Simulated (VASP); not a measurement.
## CdS (Greenockite): excitons from the Bethe-Salpeter equation

Wanted: the lowest vertical excitons of CdS (Greenockite) and its absorption. The cell is of the wurtzite type, one of the forms listed for this formula. The start is a cell from a database of measured crystal structures.

Method: LDA; plane waves and PAW (Cd, S), in the first sound run; inputs show where later runs differ, in VASP 6.6.1.

The database entry behind the starting cell differs from later determinations by our own check (about 0.35 % long), so it need not match the best structure at ambient conditions.

**1. The starting structure**

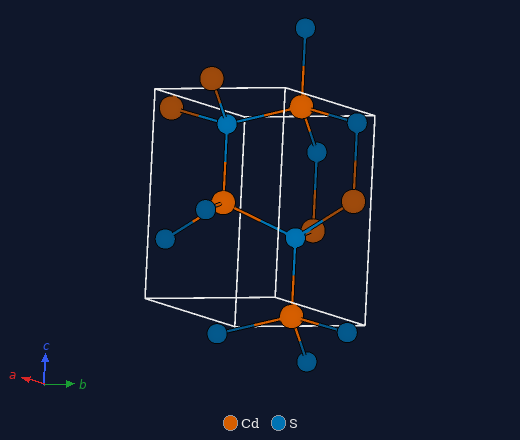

The cell as given, from a free direction (cadmium orange, sulfur blue). Some periodic images of atoms are drawn too.

Structure file:

```xyz
4
Lattice="4.1500 0.0000 0.0000 -2.0750 3.5940 0.0000 0.0000 0.0000 6.7370" Properties=species:S:1:pos:R:3 pbc="T T T"
Cd    2.0750    1.1980    3.3685
Cd    0.0000    2.3960    0.0000
S     2.0750    1.1980    5.8949
S     0.0000    2.3960    2.5264
```

**2. Relaxation**

The atoms are relaxed first inside the given cell, which is kept (ISIF = 2), since band edges depend on the positions.

Input file INCAR:

```
SYSTEM = CdS
PREC = Accurate
ENCUT = 400
EDIFF = 1E-06
NELM = 100
ISMEAR = 0
SIGMA = 0.05
LREAL = .FALSE.
ALGO = Normal
GGA = CA
NBANDS = 24
LWAVE = .FALSE.
LCHARG = .FALSE.
KPAR = 8
IBRION = 2
NSW = 60
ISIF = 2
EDIFFG = -0.01
```

Input file POSCAR:

```
CdS
1.0
    4.1500000000      0.0000000000      0.0000000000
   -2.0750000000      3.5940054257      0.0000000000
    0.0000000000      0.0000000000      6.7370000000
Cd S
2 2
Direct
    0.6666666667      0.3333333333      0.5000000000
    0.3333333333      0.6666666667      0.0000000000
    0.6666666667      0.3333333333      0.8750000000
    0.3333333333      0.6666666667      0.3750000000
```

Input file KPOINTS:

```
Automatic mesh
0
Gamma
6 6 3
0 0 0
```

The projector-augmented-wave data sets are Cd and S (PBE family, release 64).

The run is started by

```
mpirun -np 8 vasp_std
```

What it wrote:

```text
[banner, memory and clock lines left out]
running    8 mpi-ranks, on    1 nodes
 distrk:  each k-point on    1 cores,    8 groups
 distr:  one band on    1 cores,    1 groups

 POSCAR found type information on POSCAR CdS
 POSCAR found :  2 types and       4 ions
|                                                                             |
|           W    W    AA    RRRRR   N    N  II  N    N   GGGG   !!!           |
|           W    W   A  A   R    R  NN   N  II  NN   N  G    G  !!!           |
|           W    W  A    A  R    R  N N  N  II  N N  N  G       !!!           |
|           W WW W  AAAAAA  RRRRR   N  N N  II  N  N N  G  GGG   !            |
|           WW  WW  A    A  R   R   N   NN  II  N   NN  G    G                |
|           W    W  A    A  R    R  N    N  II  N    N   GGGG   !!!           |
|                                                                             |
|     For optimal performance we recommend to set                             |
|       NCORE = 2 up to number-of-cores-per-socket                            |
|     NCORE specifies how many cores store one orbital (NPAR=cpu/NCORE).      |
|     This setting can greatly improve the performance of VASP for DFT.       |
|     The default, NCORE=1 might be grossly inefficient on modern             |
|     multi-core architectures or massively parallel machines. Do your        |
|     Unfortunately you need to use the default for GW and RPA                |
|     calculations (for HF NCORE is supported but not extensively tested      |
|     yet).                                                                   |
|                                                                             |

|                                                                             |
|               ----> ADVICE to this user running VASP <----                  |
|                                                                             |
|     You enforced a specific xc type in the INCAR file but a different       |
|     [... a line on the potential file left out ...]
|     I HOPE YOU KNOW WHAT YOU ARE DOING!                                     |
|                                                                             |

 LDA part: xc-table for (Slater(with rela. corr.)+CA(PZ))
 , standard interpolation
 POSCAR, INCAR and KPOINTS ok, starting setup
 FFT: planning ... GRIDC
 FFT: planning ... GRID_SOFT
 FFT: planning ... GRID
 WAVECAR not read
 entering main loop
       N       E                     dE             d eps       ncg     rms          rms(c)
DAV:   1     0.210477903144E+03    0.21048E+03   -0.15172E+04   672   0.112E+03
DAV:   2    -0.551082508673E+01   -0.21599E+03   -0.20982E+03   776   0.306E+02
DAV:   3    -0.158516617686E+02   -0.10341E+02   -0.10310E+02   792   0.703E+01
DAV:   4    -0.159482663710E+02   -0.96605E-01   -0.96576E-01   848   0.654E+00
DAV:   5    -0.159499485278E+02   -0.16822E-02   -0.16821E-02   800   0.825E-01    0.993E+00
DAV:   6    -0.148969711818E+02    0.10530E+01   -0.24605E+00   912   0.182E+01    0.789E+00
DAV:   7    -0.148810272173E+02    0.15944E-01   -0.69425E-01   776   0.472E+00    0.395E+00
DAV:   8    -0.148718268091E+02    0.92004E-02   -0.10448E-01   824   0.330E+00    0.452E-01
DAV:   9    -0.148681510855E+02    0.36757E-02   -0.21574E-02   888   0.179E+00    0.111E-01
DAV:  10    -0.148681724344E+02   -0.21349E-04   -0.11808E-03   792   0.270E-01    0.786E-02
DAV:  11    -0.148681767863E+02   -0.43520E-05   -0.77775E-05   832   0.590E-02    0.719E-02
DAV:  12    -0.148681851211E+02   -0.83348E-05   -0.37199E-05   776   0.355E-02    0.214E-02
DAV:  13    -0.148681820421E+02    0.30790E-05   -0.87611E-06   816   0.190E-02    0.951E-03
DAV:  14    -0.148681819403E+02    0.10181E-06   -0.33633E-07   472   0.475E-03
   1 F= -.14868182E+02 E0= -.14868182E+02  d E =-.148682E+02
 curvature:   0.00 expect dE= 0.000E+00 dE for cont linesearch  0.000E+00
 trial: gam= 0.00000 g(F)=  0.775E-03 g(S)=  0.000E+00 ort = 0.000E+00 (trialstep = 0.100E+01)
 search vector abs. value=  0.775E-03
 bond charge predicted
       N       E                     dE             d eps       ncg     rms          rms(c)
DAV:   1    -0.148685539225E+02   -0.37188E-03   -0.21004E-01   672   0.273E+00    0.121E-01
DAV:   2    -0.148687815019E+02   -0.22758E-03   -0.25391E-03   840   0.313E-01    0.399E-02
DAV:   3    -0.148687762004E+02    0.53014E-05   -0.22135E-05   792   0.330E-02    0.276E-02
DAV:   4    -0.148687738005E+02    0.23999E-05   -0.14368E-05   864   0.185E-02    0.533E-03
DAV:   5    -0.148687738510E+02   -0.50494E-07   -0.23648E-06   688   0.787E-03
   2 F= -.14868774E+02 E0= -.14868774E+02  d E =-.591911E-03
 trial-energy change:   -0.000592  1 .order   -0.000595   -0.000775   -0.000414
 step:   2.1476(harm=  2.1476)  dis= 0.00657  next Energy=   -14.869015 (dE=-0.833E-03)
 bond charge predicted
       N       E                     dE             d eps       ncg     rms          rms(c)
DAV:   1    -0.148687270299E+02    0.46771E-04   -0.27661E-01   672   0.313E+00    0.141E-01
DAV:   2    -0.148690263138E+02   -0.29928E-03   -0.33500E-03   840   0.359E-01    0.447E-02
DAV:   3    -0.148690194514E+02    0.68624E-05   -0.29205E-05   784   0.379E-02    0.308E-02
DAV:   4    -0.148690164132E+02    0.30382E-05   -0.18238E-05   856   0.209E-02    0.603E-03
DAV:   5    -0.148690164817E+02   -0.68503E-07   -0.30052E-06   696   0.888E-03
   3 F= -.14869016E+02 E0= -.14869016E+02  d E =-.834541E-03
 curvature:  -1.07 expect dE=-0.255E-06 dE for cont linesearch -0.255E-06
 trial: gam=-0.01721 g(F)=  0.238E-06 g(S)=  0.000E+00 ort = 0.136E-04 (trialstep = 0.123E+01)
 search vector abs. value=  0.173E-09
 reached required accuracy - stopping structural energy minimisation
```

Run time: 16 s. Hardware: 8 MPI ranks of AMD EPYC 7R43, shared host; peak memory 1.3 GiB; 2 min of CPU time.

Lines that name or quote the potential files are left out of all logs, and their timing lines are given in words.

From OUTCAR (step 2):

```text
ion  position               nearest neighbor table
   1  0.667  0.333  0.500-   3 2.53   4 2.54   4 2.54   4 2.54
   2  0.333  0.667  0.000-   4 2.53   3 2.54   3 2.54   3 2.54
   3  0.667  0.333  0.875-   1 2.53   2 2.54   2 2.54   2 2.54
   4  0.333  0.667  0.375-   2 2.53   1 2.54   1 2.54   1 2.54

  LATTYP: Found a hexagonal cell.
 ALAT       =     4.1500000000
 C/A-ratio  =     1.6233734940

 Subroutine GETGRP returns: Found 12 space group operations
 (whereof  6 operations were pure point group operations)

The static configuration has the point symmetry C_3v.
 The point group associated with its full space group is C_6v.

 Found     14 irreducible k-points:

   k-points           NKPTS =     14   k-points in BZ     NKDIM =     14   number of bands    NBANDS=     24

   dimension x,y,z NGX =    28 NGY =   28 NGZ =   48
   dimension x,y,z NGXF=    56 NGYF=   56 NGZF=   96

   ENCUT  =  400.0 eV  29.40 Ry    5.42 a.u.   6.77  6.77 10.99*2*pi/ulx,y,z

   NELECT =      36.0000    total number of electrons

 k-points in reciprocal lattice and weights: Automatic mesh
   0.00000000  0.00000000  0.00000000       0.009
   0.16666667  0.00000000  0.00000000       0.056
   0.33333333 -0.00000000  0.00000000       0.056
   0.50000000 -0.00000000  0.00000000       0.028
   0.16666667  0.16666667  0.00000000       0.056
   0.33333333  0.16666667  0.00000000       0.111
   0.33333333  0.33333333  0.00000000       0.019
   0.00000000  0.00000000  0.33333333       0.019
   0.16666667  0.00000000  0.33333333       0.111
[...]
0.33333333  0.16666667  0.33333333       0.222
   0.33333333  0.33333333  0.33333333       0.037

 average (electrostatic) potential at core
       1 -39.3401       2 -39.3401       3 -89.3913       4 -89.3913

 E-fermi :   1.2029

 k-point     1 :       0.0000    0.0000    0.0000
  band No.  band energies     occupation
    ...
     14       0.1795      2.00000
     15       0.1795      2.00000
     16       0.9077      2.00000
     17       0.9472      2.00000
     18       0.9472      2.00000
     19       1.8811      0.00000
     20       3.4846      0.00000
     21       7.2370      0.00000
     22       7.2370      0.00000
     23       7.5771      0.00000
    ...

 k-point     2 :       0.1667    0.0000    0.0000
  band No.  band energies     occupation
    ...
     14      -0.8237      2.00000
     15      -0.3191      2.00000
     16      -0.1431      2.00000
     17       0.7028      2.00000
     18       0.7553      2.00000
     19       3.0855      0.00000
     20       4.3782      0.00000
     21       6.5026      0.00000
     22       7.5785      0.00000
     23       7.6124      0.00000
    ...

 k-point     3 :       0.3333   -0.0000    0.0000
  band No.  band energies     occupation
    ...
     14      -2.0725      2.00000
     15      -1.6421      2.00000
     16      -0.6996      2.00000
     17       0.1139      2.00000
     18       0.3709      2.00000
     19       4.1677      0.00000
     20       4.7275      0.00000
     21       6.1256      0.00000
     22       6.9577      0.00000
     23       7.8823      0.00000
    ...

  Total       -1.8446875     -1.8446875     -1.7354379      0.0000000      0.0000000      0.0000000
  in kB      -29.4130465    -29.4130465    -27.6710916      0.0000000      0.0000000      0.0000000
  external PRESSURE =     -28.8323949 kB  Pullay stress =       0.0000000 kB

  energy-cutoff  :      400.00
  volume of cell :      100.48
      direct lattice vectors                 reciprocal lattice vectors
     4.150000000  0.000000000  0.000000000     0.240963855  0.139120547  0.000000000
    -2.075000000  3.594005426  0.000000000     0.000000000  0.278241094  0.000000000
     0.000000000  0.000000000  6.737000000     0.000000000  0.000000000  0.148434021

 POSITION                                       TOTAL-FORCE (eV/Angst)
 -----------------------------------------------------------------------------------
      2.07500      1.19800      3.36193        -0.000000     -0.000000     -0.001110
     -0.00000      2.39600      6.73043         0.000000      0.000000     -0.001110
      2.07500      1.19800      5.90144        -0.000000      0.000000      0.001110
     -0.00000      2.39600      2.53294         0.000000     -0.000000      0.001110
 -----------------------------------------------------------------------------------
    total drift:                               -0.000000      0.000000     -0.000493

  FREE ENERGIE OF THE ION-ELECTRON SYSTEM (eV)
  ---------------------------------------------------
  free  energy   TOTEN  =       -14.8690164817 eV

  energy  without entropy=      -14.8690164817  energy(sigma->0) =      -14.86901648

 reached required accuracy - stopping structural energy minimisation

[... 3 further parts left out ...]
```

CONTCAR:

```
CdS
   1.00000000000000
     4.1500000000000004    0.0000000000000000    0.0000000000000000
    -2.0750000000000002    3.5940054256999998    0.0000000000000000
     0.0000000000000000    0.0000000000000000    6.7370000000000001
  Cd              S
     2     2
Direct
     0.6666666667000030    0.3333333332999970    0.4990251040011034
     0.3333333332999970    0.6666666667000030    0.9990251040011034
     0.6666666667000030    0.3333333332999970    0.8759748959988966
     0.3333333332999970    0.6666666667000030    0.3759748959988966
```

The PAW data sets were made with PBE, though LDA sets exist; this is a small mismatch. The run keeps the 12 symmetry operations of its start, so it cannot find a distortion of lower symmetry.

The steps of the relaxation:

```tsv
step	energy less that of the first step (eV)	largest force (eV/Å)
1	0.0000	0.0634
2	-0.0006	0.0339
3	-0.0008	0.0011
```

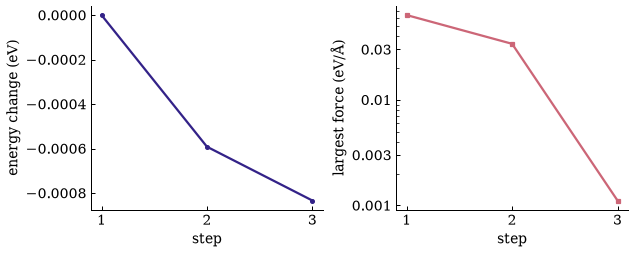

Energy and largest force along the relaxation.

The relaxed structure:

```xyz
4
Lattice="4.1500 0.0000 0.0000 -2.0750 3.5940 0.0000 0.0000 0.0000 6.7370" Properties=species:S:1:pos:R:3 pbc="T T T"
Cd    2.0750    1.1980    3.3619
Cd    0.0000    2.3960   -0.0066
S     2.0750    1.1980    5.9014
S     0.0000    2.3960    2.5329
```

Numbers from this step:

* free energy (TOTEN): -14.87 eV
* Fermi energy: 1.203 eV
* pressure: -2.883 GPa

At LDA, with these data sets, the largest force is down to 0.0011 eV/Å.

(Part 1 of 5 ends here.)

[Lines on the potential files, build, host, timing and source positions are cut from VASP's logs without a mark.]

[Logs are printed without paths, hosts, clocks, repeated set-up lines and the standing remarks that a program may print on its own settings, such as how far it seeks lower states.]

[Hosts, paths, dates, database ids (printed as entryN), source tags and the programs' standing remarks are cut or masked in the printed files.]

[Pressures printed for these runs are not shown converged in the cutoff: they can be off by several GPa and have the wrong sign.]

[In band tables of VASP the shares of atoms and orbitals are scaled to a sum of 1 inside the atoms' spheres.]
